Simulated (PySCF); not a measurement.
**Run report: C$_{4}$H$_{7}$F$_{3}$O$_{2}$, excited-state calculation**

- system: C$_{4}$H$_{7}$F$_{3}$O$_{2}$
- method: TDDFT CAM-B3LYP/def2-SVPD, vertical, gas phase, core orbitals frozen in the response (PySCF 2.14.0)

The geometry comes from this level: PBE0-D3(BJ)/def2-SVP.

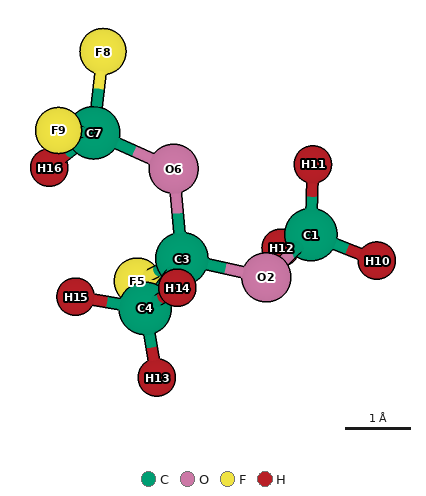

*The input geometry (ball-and-stick view, seen at a tilt; atoms are numbered from 1 in the order of the input).*

Bond lengths as drawn: C–C 1.51 Å, C–F 1.33 to 1.38 Å, C–H 1.10 Å and C–O 1.35 to 1.42 Å.

Key numbers

```csv
quantity,value
outcome,converged
total energy,−606.014672 hartree
HOMO,−10.46 eV
LUMO,1.25 eV
dipole moment,1.63 D
mean polarisability,61.15 a.u.
lowest excitation,8.68 eV
hardware,"1 CPU thread, shared host"
wall time,80 s
peak memory,1.2 GiB
```

The input
```
{"job": {"kind": "uv", "xc": "CAM-B3LYP", "basis": "def2-SVPD", "dynamic": true, "nstates": 6, "ntriplets": 0}, "charge": 0, "multiplicity": 1}
C      1.804695     1.209409    -0.791136
O      1.480947     0.290220     0.236039
C      0.300127    -0.350222     0.126681
C      0.108139    -1.266543     1.305086
F      0.273271    -1.102159    -1.035466
O     -0.710748     0.616984    -0.003729
C     -1.968168     0.217002    -0.329001
F     -2.569371     1.245481    -0.925899
F     -2.671580    -0.073992     0.785561
H      2.811538     1.579426    -0.563970
H      1.096875     2.051054    -0.808503
H      1.810707     0.715294    -1.774720
H      0.959265    -1.956391     1.360254
H      0.061901    -0.666982     2.222411
H     -0.822623    -1.837262     1.201223
H     -1.979001    -0.663411    -0.992166
```

The first line tells a small driver script what to run in PySCF; the rest is the geometry in Å.

Run as:
```bash
OMP_NUM_THREADS=1 python <driver script> task.json out
```

Output
```
coarse grid: 14120 points
cycle   1  E = -605.6702437866  dE =  1.554e+00  |g| = 1.151e+00  |ddm| = 5.836e+00
cycle   2  E = -605.5999451894  dE =  7.030e-02  |g| = 1.385e+00  |ddm| = 3.954e+00
cycle   3  E = -605.9101373267  dE = -3.102e-01  |g| = 7.149e-02  |ddm| = 2.170e+00
cycle   4  E = -605.9108735766  dE = -7.362e-04  |g| = 3.673e-02  |ddm| = 1.481e-01
cycle   5  E = -605.9111080689  dE = -2.345e-04  |g| = 1.096e-02  |ddm| = 5.170e-02
cycle   6  E = -605.9111279388  dE = -1.987e-05  |g| = 2.952e-03  |ddm| = 1.668e-02
cycle   7  E = -605.9111298169  dE = -1.878e-06  |g| = 4.299e-04  |ddm| = 5.260e-03
final grid: 139664 points
cycle   8  E = -606.0146670405  dE = -4.956e-05  |g| = 5.298e-03  |ddm| = 9.733e-02
cycle   9  E = -606.0146665026  dE =  5.379e-07  |g| = 5.899e-03  |ddm| = 1.450e-02
cycle  10  E = -606.0146721473  dE = -5.645e-06  |g| = 4.454e-04  |ddm| = 6.548e-03
cycle  11  E = -606.0146721775  dE = -3.021e-08  |g| = 2.277e-04  |ddm| = 8.950e-04
cycle  12  E = -606.0146721876  dE = -1.014e-08  |g| = 5.980e-05  |ddm| = 3.657e-04
cycle  13  E = -606.0146721882  dE = -6.303e-10  |g| = 1.411e-05  |ddm| = 9.201e-05
```

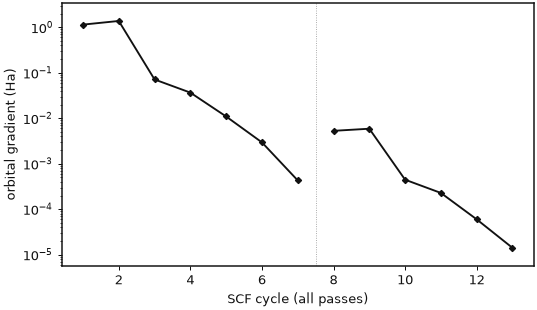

*Convergence of the self-consistent field: orbital gradient against the SCF cycle. The dotted line marks the change from a coarse to the final integration grid.*

The first 7 cycles use a coarse grid, the final grid takes over at cycle 8, and the field converges after 13 cycles in all.

```
converged SCF energy = -606.0146721882

Static polarisability (au): isotropic 61.148, principal 53.863 62.157 67.424

Singlet excitations
state   eV       nm        f      main configurations
  1   8.6751    142.9   0.00762   H->L 0.75, H->L+1 0.15
  2   9.3035    133.3   0.01825   H->L+1 0.41, H->L+2 0.25, H->L+4 0.24
  3   9.6501    128.5   0.01786   H-1->L 0.79
  4   9.7600    127.0   0.00479   H-2->L 0.23, H->L+1 0.18, H->L+2 0.18
  5   9.9069    125.1   0.00204   H-2->L 0.45, H->L+1 0.09
  6  10.1219    122.5   0.03182   H->L+3 0.61
```

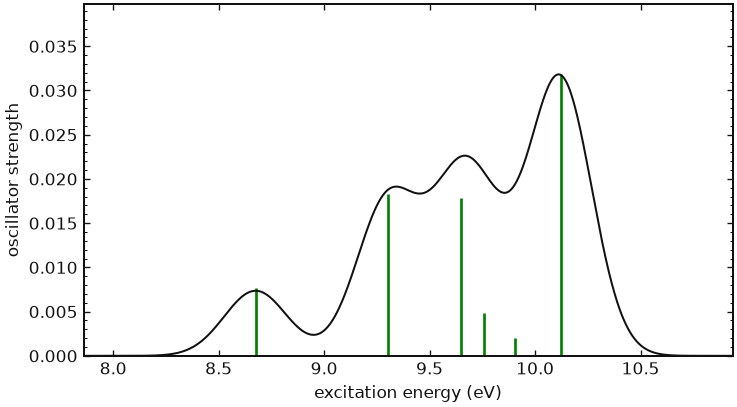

*Computed excitations as sticks (degenerate states added up, dark ones marked on the axis), with a Gaussian envelope of 0.35 eV full width at half maximum, scaled to the tallest.*

Of the 6 states the lowest lies at 8.68 eV (f = 0.008); the strongest line is at 10.12 eV, or 122 nm (f = 0.032).

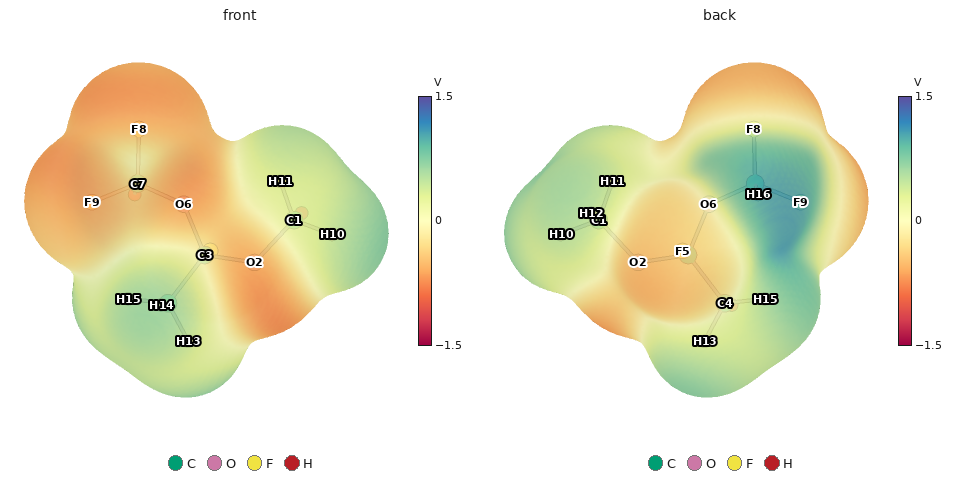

*The molecular electrostatic potential painted on the density surface at 0.001 e/bohr³, seen face on and from behind; red is negative and blue positive.*

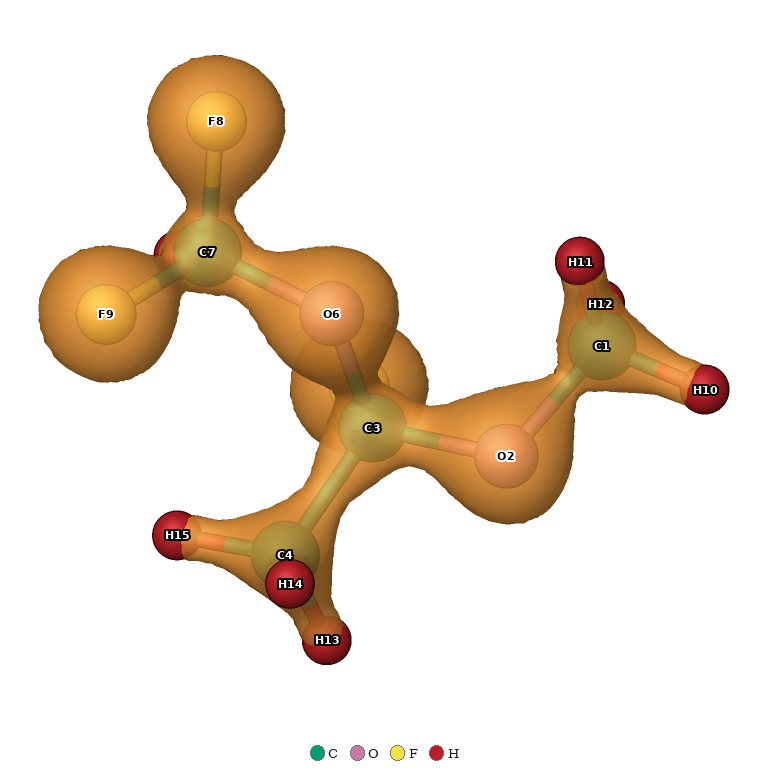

*Isosurface of the total electron density at 1.5 e/Å³ (orange), seen face on.*

At this value the surface is in one piece. On the grid the lowest density along these lines, outside the cores, is 1.9 e/Å³ (C–F, 1.33 Å), 2.1 e/Å³ (C–O, 1.35 Å), 1.8 e/Å³ (C–C, 1.51 Å) and 1.9 e/Å³ (C–H, 1.10 Å).

Hardware used: one thread of Intel Xeon Platinum 8488C. The machine was shared with other jobs.
